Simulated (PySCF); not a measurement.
# C₂H₆GeN₂: core binding energies at several levels of theory, part 2 of 3

PySCF 2.14.0. Atoms count from 0. The steps go on from the part before.

## (6) Core holes by ΔSCF: PBE, X2C

Job settings and geometry (Å):

```
{"job": {"kind": "xps", "xc": "PBE"}, "charge": 0, "multiplicity": 1}
N     -1.036774     2.138448    -0.046316
C     -1.151519     1.002706    -0.248276
C     -1.209030    -0.424596    -0.469011
Ge     0.369734    -1.284723     0.360673
N      1.795582    -0.381966    -0.340055
H     -1.192007    -0.636165    -1.548918
H     -2.136191    -0.840572    -0.046135
H      0.458281    -2.749892    -0.095680
H      0.190770    -1.201545     1.894186
H      2.707876    -0.789261    -0.156435
H      1.820518     0.607644    -0.104367
```

Method: delta-SCF UKS PBE, pcX-2 on the ionised atom, pcseg-1 elsewhere, spin-free X2C.

Log:

```text
ground state, core basis on atom 0 (N), 144 functions
  cycle   1  E = -2282.75135344  |g| = 6.40e-01
  cycle   2  E = -2282.28102952  |g| = 1.52e+00
  cycle   3  E = -2282.81904615  |g| = 3.49e-01
  cycle   4  E = -2282.84494415  |g| = 1.04e-01
  cycle   5  E = -2282.84717304  |g| = 4.17e-02
  cycle   6  E = -2282.84757063  |g| = 9.08e-03
  cycle   7  E = -2282.84760339  |g| = 2.02e-03
  cycle   8  E = -2282.84760314  |g| = 6.04e-04
  cycle   9  E = -2282.84760414  |g| = 8.31e-05
  E(ground) = -2282.85221386 Eh
hole in N 1s of atom 0
  cycle   1  E = -2267.30610376  |g| = 1.86e+00
  cycle   2  E = -2263.70138065  |g| = 2.88e+00
  cycle   3  E = -2267.40704278  |g| = 1.04e+00
  cycle   4  E = -2267.77884666  |g| = 7.49e-01
  cycle   5  E = -2267.94644049  |g| = 3.62e-01
  cycle   6  E = -2267.99946087  |g| = 8.97e-02
  cycle   7  E = -2268.00479942  |g| = 1.71e-02
  cycle   8  E = -2268.00492209  |g| = 7.76e-03
  cycle   9  E = -2268.00495161  |g| = 2.90e-03
  cycle  10  E = -2268.00495547  |g| = 1.28e-03
  cycle  11  E = -2268.00495692  |g| = 4.04e-04
  E(ion) = -2268.00961250 Eh   <S^2> = 0.7715   hole on atom = 1.000   binding energy = 403.888 eV
ground state, core basis on atom 1 (C), 144 functions
  cycle   1  E = -2282.83998583  |g| = 8.56e-02
  cycle   2  E = -2282.83500172  |g| = 1.58e-01
  cycle   3  E = -2282.83953350  |g| = 6.44e-02
  cycle   4  E = -2282.84043647  |g| = 8.45e-03
  cycle   5  E = -2282.84045519  |g| = 7.04e-04
  cycle   6  E = -2282.84045467  |g| = 3.89e-04
  E(ground) = -2282.84503514 Eh
hole in C 1s of atom 1
  cycle   1  E = -2271.59599433  |g| = 1.52e+00
  cycle   2  E = -2265.73599167  |g| = 2.90e+00
  cycle   3  E = -2267.27667124  |g| = 2.01e+00
  cycle   4  E = -2271.67592263  |g| = 1.04e+00
  cycle   5  E = -2270.54104697  |g| = 1.17e+00
  cycle   6  E = -2272.04524471  |g| = 4.15e-01
  cycle   7  E = -2272.09308478  |g| = 2.39e-01
  cycle   8  E = -2272.11992434  |g| = 1.67e-01
  cycle   9  E = -2272.13225713  |g| = 7.59e-02
  cycle  10  E = -2272.13519781  |g| = 2.40e-02
  cycle  11  E = -2272.13538513  |g| = 1.27e-02
  cycle  12  E = -2272.13550406  |g| = 1.88e-03
  cycle  13  E = -2272.13550618  |g| = 8.17e-04
  cycle  14  E = -2272.13550612  |g| = 1.93e-04
  E(ion) = -2272.14013647 Eh   <S^2> = 0.7754   hole on atom = 1.000   binding energy = 291.295 eV
ground state, core basis on atom 2 (C), 144 functions
  cycle   1  E = -2282.83606821  |g| = 7.31e-02
  cycle   2  E = -2282.83593555  |g| = 2.98e-02
  cycle   3  E = -2282.83578975  |g| = 3.92e-02
  cycle   4  E = -2282.83610028  |g| = 1.47e-02
  cycle   5  E = -2282.83614881  |g| = 1.23e-03
  cycle   6  E = -2282.83614989  |g| = 4.56e-04
  E(ground) = -2282.84066123 Eh
hole in C 1s of atom 2
  cycle   1  E = -2271.57996731  |g| = 1.53e+00
  cycle   2  E = -2268.72332741  |g| = 2.78e+00
  cycle   3  E = -2271.58833826  |g| = 1.09e+00
  cycle   4  E = -2271.89667600  |g| = 7.31e-01
  cycle   5  E = -2272.09900385  |g| = 3.24e-01
  cycle   6  E = -2272.14259642  |g| = 9.63e-02
  cycle   7  E = -2272.14683168  |g| = 1.34e-02
  cycle   8  E = -2272.14692259  |g| = 5.01e-03
  cycle   9  E = -2272.14693486  |g| = 1.03e-03
  cycle  10  E = -2272.14693571  |g| = 2.84e-04
  E(ion) = -2272.15144643 Eh   <S^2> = 0.7606   hole on atom = 1.000   binding energy = 290.868 eV
ground state, core basis on atom 4 (N), 144 functions
  cycle   1  E = -2282.84956643  |g| = 9.23e-02
  cycle   2  E = -2282.84919803  |g| = 4.78e-02
  cycle   3  E = -2282.84867391  |g| = 6.80e-02
  cycle   4  E = -2282.84960051  |g| = 2.41e-02
  cycle   5  E = -2282.84972812  |g| = 3.95e-03
  cycle   6  E = -2282.84972947  |g| = 8.16e-04
  cycle   7  E = -2282.84973140  |g| = 1.22e-04
  E(ground) = -2282.85431681 Eh
hole in N 1s of atom 4
  cycle   1  E = -2267.30482547  |g| = 1.88e+00
  cycle   2  E = -2266.11580984  |g| = 2.38e+00
  cycle   3  E = -2267.90607622  |g| = 4.78e-01
  cycle   4  E = -2267.84690545  |g| = 5.74e-01
  cycle   5  E = -2267.98510097  |g| = 2.09e-01
  cycle   6  E = -2268.00457663  |g| = 4.08e-02
  cycle   7  E = -2268.00545931  |g| = 9.89e-03
  cycle   8  E = -2268.00550018  |g| = 3.94e-03
  cycle   9  E = -2268.00550812  |g| = 6.31e-04
  cycle  10  E = -2268.00550893  |g| = 2.14e-04
  E(ion) = -2268.00993691 Eh   <S^2> = 0.7589   hole on atom = 1.000   binding energy = 403.936 eV
```

It took 15 s on 1 thread of Arm Neoverse V2, shared host; peak memory 0.56 GiB.

Binding energies by hole, beside the orbital energy of the ground state; the difference holds orbital relaxation and, for a density functional, its self-interaction error:

| hole | stands for | environment | ΔSCF (eV) | −ε (eV) | ⟨S²⟩ |
| --- | --- | --- | --- | --- | --- |
| N1s on N0 | N0 | nitrile nitrogen | 403.89 | 380.5 | 0.771 |
| C1s on C1 | C1 | nitrile carbon | 291.30 | 270.1 | 0.775 |
| C1s on C2 | C2 | sp3 CH2 bonded to Ge, α to a nitrile | 290.87 | 270.4 | 0.761 |
| N1s on N4 | N4 | nitrogen bonded to Ge, 2 H | 403.94 | 380.6 | 0.759 |

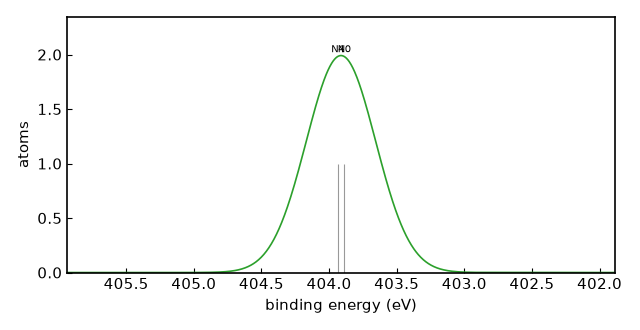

The N1s photoelectron lines, weighted by the number of atoms. Lines are broadened to a width of 0.60 eV (Gaussian).

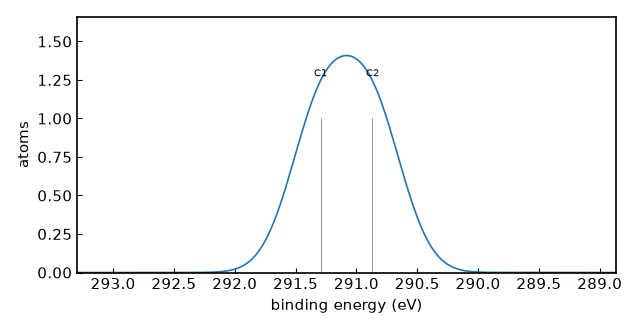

The C1s photoelectron lines, weighted by the number of atoms. Lines are broadened to a width of 0.60 eV (Gaussian).

## (7) X-ray photoelectron lines: HF, X2C

Settings changed since step 6:

```diff
@@ -1,2 +1,2 @@
-{"job": {"kind": "xps", "xc": "PBE"}, "charge": 0, "multiplicity": 1}
+{"job": {"kind": "xps", "xc": "HF"}, "charge": 0, "multiplicity": 1}
 N     -1.036774     2.138448    -0.046316
```

Level: delta-SCF UKS HF, pcX-2 on the ionised atom, pcseg-1 elsewhere, spin-free X2C.

Log:

```text
ground state, core basis on atom 0 (N), 144 functions
  cycle   1  E = -2280.40773239  |g| = 5.80e-01
  cycle   2  E = -2280.46199401  |g| = 4.98e-01
  cycle   3  E = -2280.51412707  |g| = 6.97e-02
  cycle   4  E = -2280.51609771  |g| = 2.14e-02
  cycle   5  E = -2280.51625705  |g| = 7.04e-03
  cycle   6  E = -2280.51627571  |g| = 2.79e-03
  cycle   7  E = -2280.51627853  |g| = 7.35e-04
  cycle   8  E = -2280.51627872  |g| = 1.81e-04
  E(ground) = -2280.51627872 Eh
hole in N 1s of atom 0
  cycle   1  E = -2264.94071543  |g| = 1.82e+00
  cycle   2  E = -2265.21852586  |g| = 1.21e+00
  cycle   3  E = -2265.62411158  |g| = 2.07e-01
  cycle   4  E = -2265.64045870  |g| = 5.41e-02
  cycle   5  E = -2265.64240562  |g| = 2.53e-02
  cycle   6  E = -2265.64413883  |g| = 1.89e-02
  cycle   7  E = -2265.64595640  |g| = 1.23e-02
  cycle   8  E = -2265.64676098  |g| = 5.25e-03
  cycle   9  E = -2265.64682940  |g| = 1.49e-03
  cycle  10  E = -2265.64683305  |g| = 8.12e-04
  cycle  11  E = -2265.64683431  |g| = 4.75e-04
  E(ion) = -2265.64683431 Eh   <S^2> = 0.9221   hole on atom = 1.000   binding energy = 404.618 eV
ground state, core basis on atom 1 (C), 144 functions
  cycle   1  E = -2280.50974251  |g| = 3.38e-02
  cycle   2  E = -2280.50984588  |g| = 1.93e-02
  cycle   3  E = -2280.50991641  |g| = 6.47e-03
  cycle   4  E = -2280.50992554  |g| = 4.08e-04
  E(ground) = -2280.50992554 Eh
hole in C 1s of atom 1
  cycle   1  E = -2269.22767597  |g| = 1.49e+00
  cycle   2  E = -2269.42485662  |g| = 9.85e-01
  cycle   3  E = -2269.72123789  |g| = 2.99e-01
  cycle   4  E = -2269.75535065  |g| = 6.44e-02
  cycle   5  E = -2269.75827968  |g| = 2.98e-02
  cycle   6  E = -2269.76029482  |g| = 2.86e-02
  cycle   7  E = -2269.76282335  |g| = 2.80e-02
  cycle   8  E = -2269.76727693  |g| = 2.65e-02
  cycle   9  E = -2269.76817647  |g| = 5.52e-02
  cycle  10  E = -2269.77448066  |g| = 1.69e-02
  cycle  11  E = -2269.77635383  |g| = 5.63e-03
  cycle  12  E = -2269.77654310  |g| = 6.34e-04
  cycle  13  E = -2269.77653852  |g| = 1.03e-03
  cycle  14  E = -2269.77654379  |g| = 1.20e-04
  E(ion) = -2269.77654379 Eh   <S^2> = 1.3478   hole on atom = 1.000   binding energy = 292.070 eV
ground state, core basis on atom 2 (C), 144 functions
  cycle   1  E = -2280.50610801  |g| = 2.89e-02
  cycle   2  E = -2280.50622192  |g| = 5.15e-03
  cycle   3  E = -2280.50622953  |g| = 2.05e-03
  cycle   4  E = -2280.50623072  |g| = 4.16e-04
  E(ground) = -2280.50623072 Eh
hole in C 1s of atom 2
  cycle   1  E = -2269.22389249  |g| = 1.50e+00
  cycle   2  E = -2269.55034752  |g| = 8.18e-01
  cycle   3  E = -2269.77340591  |g| = 1.71e-01
  cycle   4  E = -2269.78335906  |g| = 7.96e-02
  cycle   5  E = -2269.78622734  |g| = 1.71e-02
  cycle   6  E = -2269.78664358  |g| = 9.61e-03
  cycle   7  E = -2269.78685571  |g| = 4.41e-03
  cycle   8  E = -2269.78690432  |g| = 2.50e-03
  cycle   9  E = -2269.78692004  |g| = 2.09e-03
  cycle  10  E = -2269.78693458  |g| = 1.96e-03
  cycle  11  E = -2269.78696791  |g| = 1.75e-03
  cycle  12  E = -2269.78704976  |g| = 1.03e-03
  cycle  13  E = -2269.78708036  |g| = 4.83e-04
  cycle  14  E = -2269.78708201  |g| = 3.02e-04
  E(ion) = -2269.78708201 Eh   <S^2> = 0.8031   hole on atom = 1.000   binding energy = 291.683 eV
ground state, core basis on atom 4 (N), 144 functions
  cycle   1  E = -2280.51897498  |g| = 3.64e-02
  cycle   2  E = -2280.51916200  |g| = 8.82e-03
  cycle   3  E = -2280.51917787  |g| = 5.02e-03
  cycle   4  E = -2280.51918386  |g| = 1.28e-03
  cycle   5  E = -2280.51918432  |g| = 3.98e-04
  E(ground) = -2280.51918432 Eh
hole in N 1s of atom 4
  cycle   1  E = -2264.95808339  |g| = 1.84e+00
  cycle   2  E = -2265.37406464  |g| = 1.02e+00
  cycle   3  E = -2265.65155045  |g| = 1.06e-01
  cycle   4  E = -2265.65553685  |g| = 2.22e-02
  cycle   5  E = -2265.65605059  |g| = 1.43e-02
  cycle   6  E = -2265.65626185  |g| = 7.98e-03
  cycle   7  E = -2265.65634954  |g| = 2.49e-03
  cycle   8  E = -2265.65635890  |g| = 8.73e-04
  cycle   9  E = -2265.65635988  |g| = 2.69e-04
  E(ion) = -2265.65635988 Eh   <S^2> = 0.7776   hole on atom = 1.000   binding energy = 404.438 eV
```

It took 20 s on 1 thread of Arm Neoverse V2, shared host; peak memory 0.56 GiB.

The holes in one table. −ε is the ground-state orbital energy:

| hole | stands for | environment | ΔSCF (eV) | −ε (eV) | ⟨S²⟩ |
| --- | --- | --- | --- | --- | --- |
| N1s on N0 | N0 | nitrile nitrogen | 404.62 (doubtful) | 423.8 | 0.922 |
| C1s on C1 | C1 | nitrile carbon | 292.07 (doubtful) | 307.0 | 1.348 |
| C1s on C2 | C2 | sp3 CH2 bonded to Ge, α to a nitrile | 291.68 | 307.0 | 0.803 |
| N1s on N4 | N4 | nitrogen bonded to Ge, 2 H | 404.44 | 423.4 | 0.778 |

Doubtful: the ion did not converge, its hole moved, or its ⟨S²⟩ is well above 0.75.

## (8) X-ray photoelectron lines: SCAN, X2C

Settings changed since step 7:

```diff
@@ -1,2 +1,2 @@
-{"job": {"kind": "xps", "xc": "HF"}, "charge": 0, "multiplicity": 1}
+{"job": {"kind": "xps", "basis": "pcX-1"}, "charge": 0, "multiplicity": 1}
 N     -1.036774     2.138448    -0.046316
```

Level: delta-SCF UKS SCAN, pcX-1 on the ionised atom, pcseg-1 elsewhere, spin-free X2C.

Log:

```text
ground state, core basis on atom 0 (N), 123 functions
  cycle   1  E = -2283.14596649  |g| = 5.96e-01
  cycle   2  E = -2282.86471307  |g| = 1.23e+00
  cycle   3  E = -2283.20887000  |g| = 2.97e-01
  cycle   4  E = -2283.22801539  |g| = 7.93e-02
  cycle   5  E = -2283.22943129  |g| = 2.82e-02
  cycle   6  E = -2283.22961041  |g| = 7.09e-03
  cycle   7  E = -2283.22962411  |g| = 2.15e-03
  cycle   8  E = -2283.22962219  |g| = 7.24e-04
  cycle   9  E = -2283.22962129  |g| = 1.39e-04
  E(ground) = -2283.36873472 Eh
hole in N 1s of atom 0
  cycle   1  E = -2267.65450672  |g| = 1.84e+00
  cycle   2  E = -2264.71699718  |g| = 2.59e+00
  cycle   3  E = -2267.83403719  |g| = 9.67e-01
  cycle   4  E = -2268.21515881  |g| = 5.72e-01
  cycle   5  E = -2268.31264215  |g| = 2.97e-01
  cycle   6  E = -2268.34928763  |g| = 6.66e-02
  cycle   7  E = -2268.35212711  |g| = 1.65e-02
  cycle   8  E = -2268.35233833  |g| = 8.17e-03
  cycle   9  E = -2268.35240753  |g| = 5.23e-03
  cycle  10  E = -2268.35244404  |g| = 4.08e-03
  cycle  11  E = -2268.35245943  |g| = 1.53e-03
  cycle  12  E = -2268.35246172  |g| = 3.90e-04
  E(ion) = -2268.49188415 Eh   <S^2> = 0.8034   hole on atom = 1.000   binding energy = 404.820 eV
ground state, core basis on atom 1 (C), 123 functions
  cycle   1  E = -2283.22538338  |g| = 7.53e-02
  cycle   2  E = -2283.21560257  |g| = 2.20e-01
  cycle   3  E = -2283.22654972  |g| = 1.08e-02
  cycle   4  E = -2283.22657359  |g| = 5.05e-03
  cycle   5  E = -2283.22658002  |g| = 8.58e-04
  cycle   6  E = -2283.22657923  |g| = 3.92e-04
  E(ground) = -2283.36900385 Eh
hole in C 1s of atom 1
  cycle   1  E = -2271.94691119  |g| = 1.50e+00
  cycle   2  E = -2266.81216929  |g| = 2.72e+00
  cycle   3  E = -2268.78029343  |g| = 2.13e+00
  cycle   4  E = -2272.32910206  |g| = 5.88e-01
  cycle   5  E = -2272.30020209  |g| = 6.34e-01
  cycle   6  E = -2272.47983632  |g| = 1.11e-01
  cycle   7  E = -2272.48674288  |g| = 3.78e-02
  cycle   8  E = -2272.48755970  |g| = 9.90e-03
  cycle   9  E = -2272.48770515  |g| = 5.77e-03
  cycle  10  E = -2272.48777543  |g| = 3.72e-03
  cycle  11  E = -2272.48781960  |g| = 2.21e-03
  cycle  12  E = -2272.48782905  |g| = 1.09e-03
  cycle  13  E = -2272.48783285  |g| = 3.22e-04
  E(ion) = -2272.62865804 Eh   <S^2> = 0.8144   hole on atom = 1.000   binding energy = 292.260 eV
ground state, core basis on atom 2 (C), 123 functions
  cycle   1  E = -2283.22745438  |g| = 5.33e-02
  cycle   2  E = -2283.22525855  |g| = 1.11e-01
  cycle   3  E = -2283.22786153  |g| = 2.96e-02
  cycle   4  E = -2283.22806648  |g| = 4.57e-03
  cycle   5  E = -2283.22807146  |g| = 1.43e-03
  cycle   6  E = -2283.22806884  |g| = 4.10e-04
  E(ground) = -2283.36857927 Eh
hole in C 1s of atom 2
  cycle   1  E = -2271.93533673  |g| = 1.51e+00
  cycle   2  E = -2270.67434149  |g| = 2.15e+00
  cycle   3  E = -2272.10635624  |g| = 9.23e-01
  cycle   4  E = -2272.35604419  |g| = 5.69e-01
  cycle   5  E = -2272.49976145  |g| = 1.12e-01
  cycle   6  E = -2272.50365747  |g| = 5.98e-02
  cycle   7  E = -2272.50529060  |g| = 1.20e-02
  cycle   8  E = -2272.50537062  |g| = 3.95e-03
  cycle   9  E = -2272.50538686  |g| = 1.68e-03
  cycle  10  E = -2272.50539275  |g| = 9.31e-04
  cycle  11  E = -2272.50539382  |g| = 4.40e-04
  E(ion) = -2272.64543759 Eh   <S^2> = 0.7687   hole on atom = 1.000   binding energy = 291.792 eV
ground state, core basis on atom 4 (N), 123 functions
  cycle   1  E = -2283.22760812  |g| = 4.57e-02
  cycle   2  E = -2283.22674731  |g| = 7.37e-02
  cycle   3  E = -2283.22797070  |g| = 1.74e-02
  cycle   4  E = -2283.22801597  |g| = 1.04e-02
  cycle   5  E = -2283.22804105  |g| = 3.12e-03
  cycle   6  E = -2283.22804396  |g| = 2.36e-04
  E(ground) = -2283.36679432 Eh
hole in N 1s of atom 4
  cycle   1  E = -2267.65311313  |g| = 1.85e+00
  cycle   2  E = -2267.05717883  |g| = 2.01e+00
  cycle   3  E = -2268.29795540  |g| = 3.88e-01
  cycle   4  E = -2268.31676728  |g| = 2.69e-01
  cycle   5  E = -2268.34406672  |g| = 1.19e-01
  cycle   6  E = -2268.35039600  |g| = 2.58e-02
  cycle   7  E = -2268.35076321  |g| = 5.91e-03
  cycle   8  E = -2268.35077954  |g| = 1.68e-03
  cycle   9  E = -2268.35078133  |g| = 8.04e-04
  cycle  10  E = -2268.35078351  |g| = 2.06e-04
  E(ion) = -2268.48942242 Eh   <S^2> = 0.7650   hole on atom = 1.000   binding energy = 404.834 eV
```

Wall time 19 s (1 thread of Arm Neoverse V2, shared host); peak memory 0.56 GiB.

The holes in one table. −ε is the ground-state orbital energy:

```csv
hole,stands for,environment,ΔSCF (eV),−ε (eV),⟨S²⟩
N1s on N0,N0,nitrile nitrogen,404.82,385.6,0.803
C1s on C1,C1,nitrile carbon,292.26,274.5,0.814
C1s on C2,C2,"sp3 CH2 bonded to Ge, α to a nitrile",291.79,274.9,0.769
N1s on N4,N4,"nitrogen bonded to Ge, 2 H",404.83,385.7,0.765
```

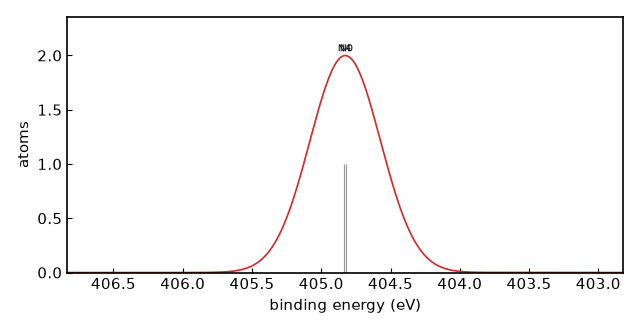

The N1s photoelectron lines, weighted by the number of atoms. Lines are broadened to a width of 0.60 eV (Gaussian).

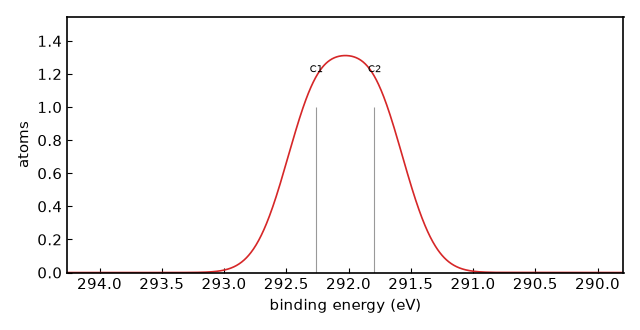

The C1s photoelectron lines, weighted by the number of atoms. Lines are broadened to a width of 0.60 eV (Gaussian).

(Part 2 of 3 ends here.)
